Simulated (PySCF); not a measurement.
## Electronic structure of C2H9N3Si2 in real space

```xyz
16

N    -3.7252   -1.0020    0.1741
C    -2.5904   -1.1058    0.0535
C    -1.1758   -1.1696   -0.0801
Si   -0.3938    0.4538    0.5755
N    -1.1543    1.7070   -0.3256
N     1.2774    0.5202    0.1427
Si    2.6165   -0.3549    0.8022
H    -0.8011   -2.0250    0.4806
H    -0.9258   -1.3107   -1.1317
H    -0.5323    0.4815    2.0378
H    -0.8740    2.6615   -0.1687
H    -2.1546    1.6598   -0.4378
H     1.5095    1.2601   -0.4976
H     2.9401    0.1257    2.1500
H     2.2468   -1.7697    0.8661
H     3.7294   -0.1233   -0.1174
```

Geometry: GFN2-xTB.

These are results of PBE0/pcSseg-1, SCF density, gas phase, non-relativistic in PySCF, not measurements.

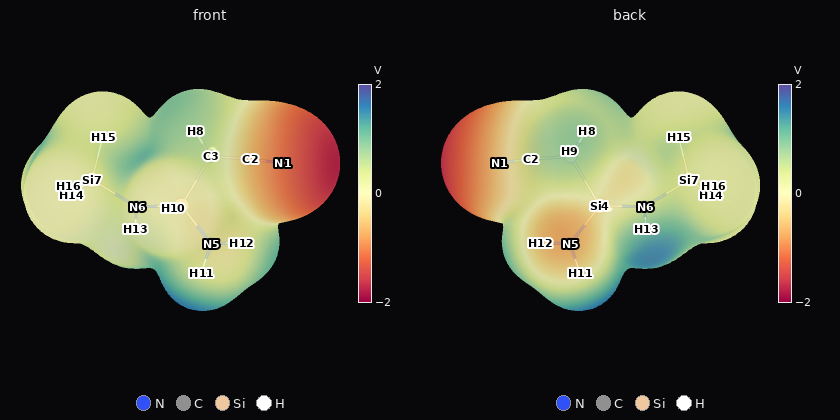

Figure 1. The molecular electrostatic potential painted on the density surface at 0.001 e/bohr³, seen from the front and from behind; the colour scale runs from red (negative) to blue (positive).

**Which sites attract a positive test charge, and which a negative one?**

A positive charge is drawn to the negative regions and a negative charge to the positive ones. The most negative region (about −1.8 V) lies over N1, the most positive (about +1.6 V) over H11 and H13. N1 is a likely acceptor of a hydrogen bond.

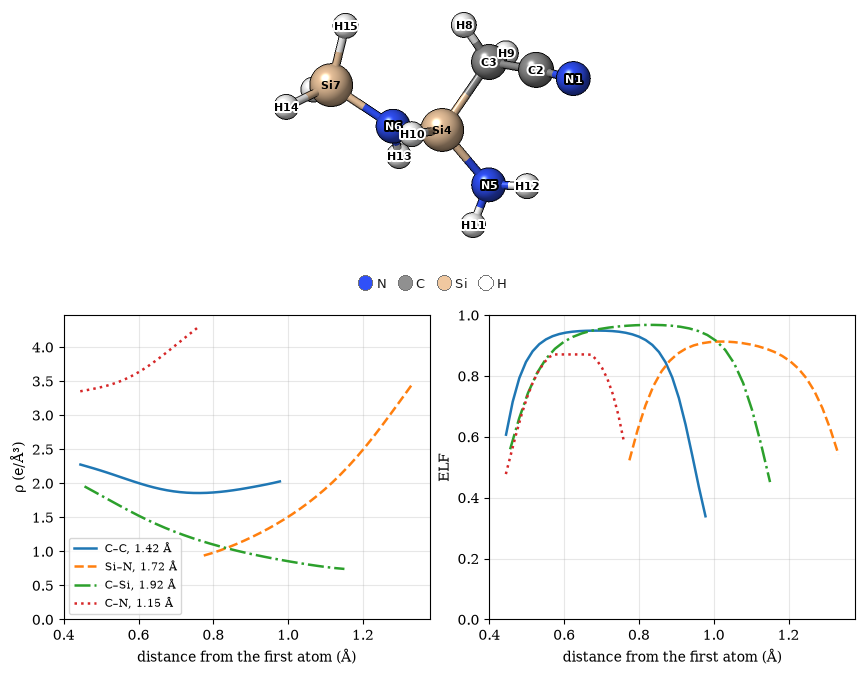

Figure 2. Total electron density and electron localisation function along straight lines between neighbouring atoms. The curves leave out the atomic cores. The structure is drawn too.

**What can be read from the curves?**

C–C (1.42 Å): ρ at the midpoint is about 1.9 e/Å³; the ELF peaks at about 0.95 between the atoms: localised, covalent bonding.
Si–N (1.72 Å): ρ at the midpoint is about 1.1 e/Å³; the ELF peaks at about 0.90 between the atoms (a polar covalent bond).
C–Si (1.92 Å): ρ at the midpoint is about 0.9 e/Å³; the ELF peaks at about 0.95 between the atoms, as expected for a shared electron pair.
C–N (1.15 Å): ρ is about 3.6 e/Å³ halfway; the ELF peaks at about 0.85 between the atoms (a short, multiple covalent bond).

Time and hardware: the PBE0/pcSseg-1 NMR shielding run behind this (16 atoms in its input) took 60 s (wall time) on one thread of Arm Neoverse N1, with a peak memory of 0.81 GiB. The host was shared with other jobs.
